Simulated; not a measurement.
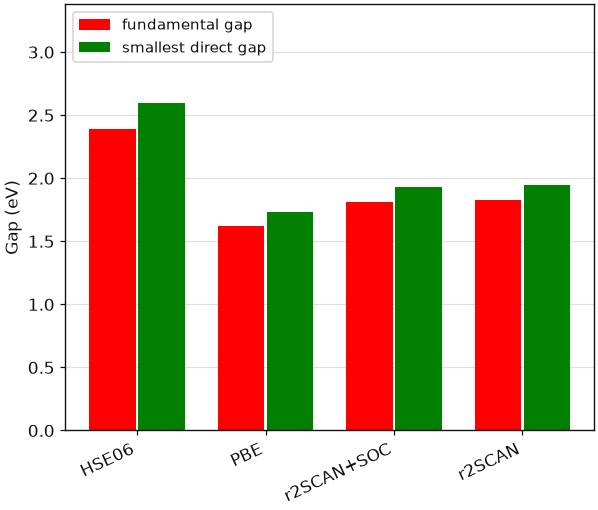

Gaps of PtS₂ (slab), 3 atoms in the cell, 1T monolayer type, uniaxial (x) strain +4.0%, at several levels of theory on one cell (plane waves and PAW; edges over the mesh and the special points).

**How does the gap depend on the level, and does its kind change?**

In rising order: PBE 1.62 eV, r2SCAN+SOC 1.81 eV, r2SCAN 1.83 eV and HSE06 2.39 eV. It is indirect at every level.

Timing: 4 timed runs behind this needed 7.7 to 29 s of wall time each, on 2 threads of AMD EPYC 7R13 (Zen 3), plus one NVIDIA H100 GPU for 2 of the runs. Shared hosts; development build.
